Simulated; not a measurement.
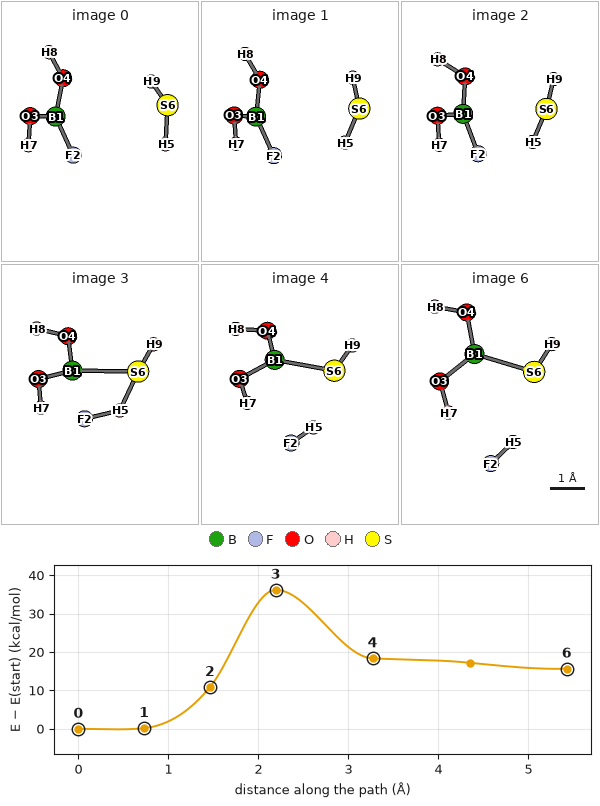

A nudged-elastic-band calculation for BH₄SO₂F, made up at the start of BH₂O₂F and H2S. Images are numbered from 0 (start) to 6 (end). Style: ball-and-stick. Shown at a tilt.

Theory: RKS PBE0-D4/def2-SVP.

Input
```yaml
crystal:
  periodic: [false, false, false]
  atoms:
    - {symbol: B, position_ang: [-0.526103, 0.399771, 0.733652]}
    - {symbol: F, position_ang: [-0.288676, 1.542834, 0.086747]}
    - {symbol: O, position_ang: [-1.746500, -0.192358, 0.680718]}
    - {symbol: O, position_ang: [0.483920, -0.124250, 1.469941]}
    - {symbol: H, position_ang: [1.192103, 0.546784, -2.147874]}
    - {symbol: S, position_ang: [1.223556, -0.788562, -2.022114]}
    - {symbol: H, position_ang: [-2.363492, 0.261178, 0.102342]}
    - {symbol: H, position_ang: [0.225311, -0.937960, 1.908863]}
    - {symbol: H, position_ang: [1.799881, -0.707538, -0.812375]}
basis:
  gaussian: {orbitals: def2-SVP}
hamiltonian: {xc: pbe0, dispersion: d4}
neb:
  images: 5
  climbing: true
  max_iterations: 40
  initial_path: idpp
  final_atoms:
    - {symbol: B, position_ang: [-0.100492, -0.563790, 0.441116]}
    - {symbol: F, position_ang: [-0.540341, 2.105709, -1.385240]}
    - {symbol: O, position_ang: [-1.249401, 0.135980, 0.570294]}
    - {symbol: O, position_ang: [0.380465, -1.324872, 1.452594]}
    - {symbol: H, position_ang: [0.203622, 1.532866, -1.441834]}
    - {symbol: S, position_ang: [0.846007, -0.540451, -1.149490]}
    - {symbol: H, position_ang: [-1.404433, 0.796278, -0.116738]}
    - {symbol: H, position_ang: [-0.160652, -1.249408, 2.245036]}
    - {symbol: H, position_ang: [2.025226, -0.892413, -0.615837]}
```

Command:
```bash
dft run in.yaml --threads 4 --pin off --events-out ev --progress --plain --max-ram 9574MiB
```

Read off the barrier and say what moves.

Answer. Breaking: B1–F2 (1.33 → 1.66 at the top → 3.26 Å), H5–S6 (1.34 → 1.62 at the top → 2.19 Å). Forming: B1–S6 (3.47 → 2.06 at the top → 1.85 Å), F2–H5 (2.86 → 1.17 at the top → 0.94 Å). The energy climbs by 36.2 kcal/mol to image 3 and then falls by 20.5 kcal/mol, so the end point sits at +15.7 kcal/mol. The band converged in 25 iterations. The largest component of the band force went from 4.5 to 0.046 eV/Å. The climbing image converged on the top of the path. The largest force component is 0.21 eV/Å at the start and 0.19 eV/Å at the end; unless such forces sit on atoms held in place, that end is no minimum, and the barrier measured from it can be far off.

Limits of the set-up: the start holds two separate molecules, 2.7 Å apart at their closest, whose relative position is a soft coordinate.

The run took 3.5 min on 4 threads of Intel Xeon Platinum 8259CL @ 2.50GHz, with other jobs on the host.
